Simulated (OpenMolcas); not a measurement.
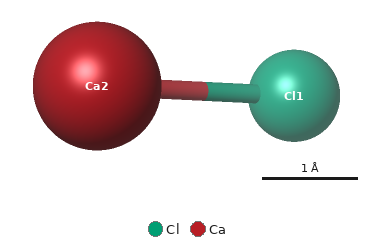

Fig. 1: The structure as given in the input (ball-and-stick view, seen at a tilt; atoms are numbered from 1 in the order of the input). Sticks mark near contacts. Bond lengths as drawn: Ca–Cl 2.43 Å.

**CaCl: excited-state calculation (part 1 of 2)**

System: CaCl (calcium monochloride), multiplicity 2, SMILES [Cl][Ca].
Method: CASSCF/ANO-R1, sfX2C (OpenMolcas 26.06).

The geometry comes from this level: PBE0-D4/def2-TZVP.

## Output
```
--- Start Module: gateway ---

                                              &GATEWAY

                       available to each process: 1.9 GB of memory, 1 thread

++    Symmetry information:
      ---------------------

                    Character Table for C1

                             E
                    a        1  x, y, xy, Rz, z, xz, Ry, yz, Rx, I
--

++    Basis set information:
      ----------------------

      Basis set label: CL.ANO-R...4S3P1D.

      Electronic valence basis set:
      ------------------
      Associated Effective Charge  17.000000 au
      Associated Actual Charge     17.000000 au
      Nuclear Model: Finite nucleus - Gaussian distribution
        Gaussian exponent, Xi/bohr**(-2):  3.84638E+08

      Shell  nPrim  nBasis  Cartesian Spherical Contaminant
         s      17       4        X
         p      11       3        X
         d       7       1                 X

      Basis set label: CA.ANO-R...4S3P1D.

      Electronic valence basis set:
      ------------------
      Associated Effective Charge  20.000000 au
      Associated Actual Charge     20.000000 au
      Nuclear Model: Finite nucleus - Gaussian distribution
        Gaussian exponent, Xi/bohr**(-2):  3.57222E+08

      Shell  nPrim  nBasis  Cartesian Spherical Contaminant
         s      19       4        X
         p      13       3        X
         d       6       1                 X
--

++    Molecular structure info:
      -------------------------

                    ************************************************
                    **** Cartesian Coordinates / bohr, angstrom ****
                    ************************************************

     Center  Label                x              y              z                     x              y              z
        1      CL1              0.000000       0.000000      -0.061907              0.000000       0.000000      -0.032760
        2      CA2              0.000000       0.000000       4.529938              0.000000       0.000000       2.397140
--

            Nuclear Potential Energy             74.04430289 au

--- Stop Module: gateway /rc=_RC_ALL_IS_WELL_ ---

--- Start Module: seward ---

                                              &SEWARD

                       available to each process: 1.9 GB of memory, 1 thread

               SEWARD will generate:
                  Multipole Moment integrals up to order  2
                  Kinetic Energy integrals
                  Nuclear Attraction integrals (finite nuclei - Gaussian type)
                  One-Electron Hamiltonian integrals
                  Velocity integrals
                  Relativistic X2C integrals
                  Orbital angular momentum around (  0.0000   0.0000   2.3870 )
                  Velocity quadrupole around (  0.0000   0.0000   2.3870 )
                  Atomic mean-field integrals
                  Two-Electron Repulsion integrals

                   Integrals are discarded if absolute value <: 1.00E-14
                   Integral cutoff threshold is set to       <: 1.00E-16

            Nuclear Potential Energy             74.04430289 au

      Basis set specifications :
      Symmetry species         a
      Basis functions           36

--- Stop Module: seward /rc=_RC_ALL_IS_WELL_ ---
--- Module seward spent 2 seconds ---

--- Start Module: rasscf ---

                                              &RASSCF

                       available to each process: 1.9 GB of memory, 1 thread

      Header of the ONEINT file:
      --------------------------

      OrdInt status: non-squared

      Cartesian coordinates in angstrom:
      -----------------------------------------------------
      No.  Label        X            Y            Z
      -----------------------------------------------------
       1   CL1        0.00000000   0.00000000  -0.03276000
       2   CA2        0.00000000   0.00000000   2.39714000
      -----------------------------------------------------
      Nuclear repulsion energy =   74.04430289

++    Wave function specifications:
      -----------------------------

      Number of closed shell electrons          32
      Number of electrons in active shells       5
      Max number of holes in RAS1 space          0
      Max nr of electrons in RAS3 space          0
      Number of inactive orbitals               16
      Number of active orbitals                  6
      Number of secondary orbitals              14
      Spin quantum number                      0.5
      State symmetry                             1
--

++    Orbital specifications:
      -----------------------

      Symmetry species                           1
                                                 a
      Frozen orbitals                            0
      Inactive orbitals                         16
      Active orbitals                            6
      RAS1 orbitals                              0
      RAS2 orbitals                              6
      RAS3 orbitals                              0
      Secondary orbitals                        14
      Deleted orbitals                           0
      Number of basis functions                 36
--

++    CI expansion specifications:
      ----------------------------

      Number of CSFs                           210
      Number of determinants                   300
      Number of root(s) required                 2
      Root chosen for geometry opt.              2
      CI roots used                              1     2
      weights                                0.500 0.500
      highest root included in the CI            2
      max. size of the explicit Hamiltonian    200
--

++    Optimization specifications:
      ----------------------------

      RASSCF algorithm: Conventional
      Maximum number of macro iterations       200
      Maximum number of SX iterations          100
      Threshold for RASSCF energy            1.000E-08
      Threshold for max MO rotation          1.000E-01
      Threshold for max BLB element          1.000E-04
      Level shift parameter                  5.000E-01
      Make Quasi-Newton update
--

      The MO-coefficients are taken from the file:
      step1.RasOrb
      Title: RASSCF canonical orbitals for CASPT2

      Total molecular charge    0.00

      ************************************************************************************************************************
      *                                            Wave function control section                                             *
      ************************************************************************************************************************

                                         RASSCF iterations: Energy and convergence statistics
                                         ----------------------------------------------------

          iter iter root      energy       change     param      element    value   shift minimum  type update hh:mm:ss
 Nr of preliminary CI iterations:   1
      Total energies have been shifted. Add                -1000.00 au
        1   1    8    0  -140.58846062    0.00E+00   4.23E-01*  12  28 1  1.96E-02*  0.23   0.00    SX    NO    0:00:00
        2   3    8    0  -140.59111980   -2.66E-03*  3.13E-01*  18  35 1 -6.89E-03*  0.23   0.00    SX    NO    0:00:00
        3   3    8    0  -140.59311606   -2.00E-03* -1.51E-01*  18  35 1 -3.00E-03*  0.23   0.00    SX    NO    0:00:00
        4   3    8    0  -140.59383470   -7.19E-04* -1.91E-01*  16  19 1 -1.33E-03*  0.24   0.00    SX    NO    0:00:00
        5   3    9    0  -140.59484307   -1.01E-03* -1.65E-01*  22  32 1  2.30E-03*  0.24   2.50    LS   YES    0:00:00
        6   3    9    0  -140.59624724   -1.40E-03* -1.51E-01*  22  32 1  3.30E-03*  0.24   2.50    LS   YES    0:00:00
        7   3    9    0  -140.59774496   -1.50E-03*  2.70E-01*  22  32 1  3.54E-03*  0.24   2.50    QN   YES    0:00:00
        8   3    9    0  -140.59891490   -1.17E-03* -1.08E-01*  18  35 1  7.81E-03*  0.31   0.96    QN   YES    0:00:00
        9   3   15    0  -140.59783482    1.08E-03* -1.76E-01*  15  22 1  9.26E-03*  0.30  -0.50    QN   YES    0:00:00
       10   3    9    0  -140.60004340   -2.21E-03* -1.30E-01*  15  22 1  5.07E-03*  0.30   2.17    LS   YES    0:00:00
       11   3    9    0  -140.60103517   -9.92E-04*  7.49E-02   10  17 1 -2.21E-03*  0.31   1.72    QN   YES    0:00:00
       12   3    9    0  -140.60151421   -4.79E-04*  3.20E-02   16  19 1  1.71E-03*  0.27   1.48    LS   YES    0:00:00
       13   3    8    0  -140.60157477   -6.06E-05*  4.76E-02   18  35 1 -2.58E-03*  0.25   1.17    QN   YES    0:00:00
       14   3    8    0  -140.60163253   -5.78E-05*  4.26E-02   18  35 1 -2.25E-03*  0.24   1.99    LS   YES    0:00:00
       15   3    8    0  -140.60165208   -1.96E-05* -6.03E-03   18  35 1 -1.92E-03*  0.24   1.12    QN   YES    0:00:00
       16   3    8    0  -140.60166148   -9.40E-06* -3.50E-03   18  35 1 -9.66E-04*  0.24   1.59    LS   YES    0:00:00
       17   3    7    0  -140.60166319   -1.70E-06* -5.49E-03   15  22 1  5.26E-04*  0.24   1.10    QN   YES    0:00:00
       18   3    6    0  -140.60166537   -2.19E-06* -5.78E-03   15  22 1  1.80E-04*  0.24   2.07    LS   YES    0:00:00
       19   3    7    0  -140.60166631   -9.32E-07* -6.66E-03   18  35 1  3.38E-04*  0.24   1.15    QN   YES    0:00:00
       20   3    7    0  -140.60166736   -1.06E-06* -4.09E-02   18  35 1  3.50E-04*  0.24   2.50    QN   YES    0:00:00
       21   3    7    0  -140.60167118   -3.82E-06*  1.78E-02   16  36 1 -3.37E-04*  0.24   1.26    QN   YES    0:00:00
       22   3    7    0  -140.60167243   -1.25E-06*  2.56E-02   16  36 1 -2.05E-04*  0.24   1.99    QN   YES    0:00:00
       23   3    7    0  -140.60167388   -1.46E-06*  2.09E-02   18  35 1 -9.66E-05   0.24   1.46    QN   YES    0:00:00
       24   3    6    0  -140.60167493   -1.05E-06*  3.74E-02   18  35 1 -1.80E-04*  0.24   1.93    QN   YES    0:00:00
       25   3    7    0  -140.60167662   -1.69E-06*  3.84E-02   16  36 1  2.98E-04*  0.24   1.66    QN   YES    0:00:00
       26   3    7    0  -140.60167815   -1.53E-06*  3.27E-02   16  32 1  2.27E-04*  0.24   1.91    LS   YES    0:00:00
       27   3    7    0  -140.60167862   -4.77E-07* -3.22E-03   17  34 1  3.02E-04*  0.24   1.14    QN   YES    0:00:00
       28   3    7    0  -140.60167916   -5.37E-07* -3.93E-03   17  34 1  1.66E-04*  0.24   2.23    LS   YES    0:00:00
       29   3    7    0  -140.60167933   -1.69E-07* -2.23E-03   18  29 1  1.03E-04*  0.24   0.82    QN   YES    0:00:00
       30   3    7    0  -140.60167942   -9.25E-08* -2.96E-01*  16  36 1 -3.69E-05   0.24   2.50    QN   YES    0:00:00
       31   4   10    0  -140.60155846    1.21E-04*  6.02E-02   18  29 1 -1.15E-02*  0.24   0.24    SX   YES    0:00:00
       32   3   10    0  -140.60219397   -6.36E-04*  2.78E-01*  18  29 1 -6.04E-03*  0.24   2.50    QN   YES    0:00:00
       33   4   29    0  -140.60403199   -1.84E-03*  2.55E-01*  18  29 1  3.95E-02*  0.24   0.88    QN   YES    0:00:00
       34   3   12    0  -140.60290794    1.12E-03*  2.94E-01*  18  29 1  2.80E-02*  0.24  -0.50    QN   YES    0:00:00
       35   4   28    0  -140.60483196   -1.92E-03*  2.49E-01*  18  29 1  5.25E-02*  0.25   1.24    QN   YES    0:00:00
       36   3   28    0  -140.60616212   -1.33E-03* -6.02E-02   18  29 1  5.38E-02*  0.25   1.48    QN   YES    0:00:00
       37   3   16    0  -140.61033537   -4.17E-03* -2.64E-01*  18  29 1  3.32E-02*  0.24   2.50    QN   YES    0:00:00
       38   3   10    0  -140.61519011   -4.85E-03*  1.72E-01*   9  29 1 -2.97E-02*  0.25   1.48    QN   YES    0:00:00
       39   3   10    0  -140.61736470   -2.17E-03*  7.57E-02    9  29 1 -1.10E-02*  0.24   1.31    QN   YES    0:00:00
       40   3   10    0  -140.61780612   -4.41E-04*  5.16E-02    9  21 1  2.79E-03*  0.24   1.05    QN   YES    0:00:00
       41   3   10    0  -140.61794838   -1.42E-04*  3.38E-02    9  29 1  3.84E-03*  0.24   1.47    QN   YES    0:00:00
       42   3    9    0  -140.61803937   -9.10E-05* -2.96E-02    9  29 1  2.93E-03*  0.24   1.57    QN   YES    0:00:00
       43   3    9    0  -140.61809379   -5.44E-05*  1.75E-02    9  29 1  1.24E-03*  0.24   1.17    QN   YES    0:00:00
       44   3    9    0  -140.61811252   -1.87E-05*  4.31E-03   16  36 1 -8.48E-04*  0.24   1.15    QN   YES    0:00:00
       45   3    8    0  -140.61811688   -4.36E-06*  3.41E-03   18  31 1  3.93E-04*  0.24   1.18    QN   YES    0:00:00
       46   3    8    0  -140.61811770   -8.13E-07*  2.08E-03   18  31 1  1.37E-04*  0.24   1.06    QN   YES    0:00:00
       47   3    8    0  -140.61811802   -3.23E-07* -2.76E-03   16  36 1  9.36E-05   0.24   1.75    QN   YES    0:00:00
       48   3    8    0  -140.61811841   -3.92E-07* -5.77E-03   10  30 1  1.40E-04*  0.24   2.15    QN   YES    0:00:00
       49   3    8    0  -140.61811907   -6.59E-07* -1.30E-02   18  31 1 -2.52E-04*  0.24   2.42    QN   YES    0:00:00
       50   3    8    0  -140.61812040   -1.33E-06* -2.79E-02   18  31 1 -3.75E-04*  0.24   2.48    QN   YES    0:00:00
       51   4    9    0  -140.61812307   -2.67E-06* -5.73E-02   18  31 1 -4.51E-04*  0.24   2.45    QN   YES    0:00:00
       52   4    9    0  -140.61812826   -5.19E-06* -8.98E-02   18  31 1 -4.41E-04*  0.24   1.74    QN   YES    0:00:00
       53   4    9    0  -140.61813475   -6.49E-06* -4.66E-02   20  32 1  6.83E-04*  0.24   1.02    QN   YES    0:00:00
       54   4    9    0  -140.61814440   -9.65E-06* -1.13E-01*  20  32 1  7.31E-04*  0.24   2.50    QN   YES    0:00:00
       55   4    9    0  -140.61817654   -3.21E-05* -3.62E-02   18  31 1  1.09E-03*  0.24   1.37    QN   YES    0:00:00
```

Timing: the OpenMolcas run behind this (2 atoms in its input) took 10 s on one thread of Arm Neoverse N1. The command was `pymolcas step2.input > step2.log`. The host was shared, so the time is rough.
